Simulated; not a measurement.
```xyz
3
charge 0, multiplicity 1
H     1.1950    2.9559    0.0959
O     1.2912    2.3819   -0.6670
H     0.4768    1.8757   -0.7023
```

What structure does this define?

Formula H₂O. The point group is C2v. Coordination: 1 O bent.

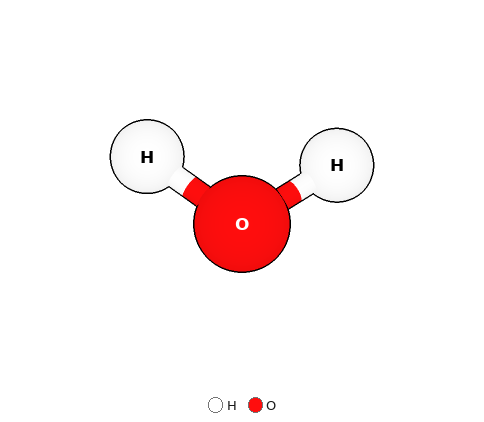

Source: calculation with the program.

The PBE0-D4/def2-TZVP vibrational analysis behind this (3 atoms in its input) needed 0.45 s on 8 threads of Arm Neoverse V2. The host was shared, so the time is rough. The program was a development build.
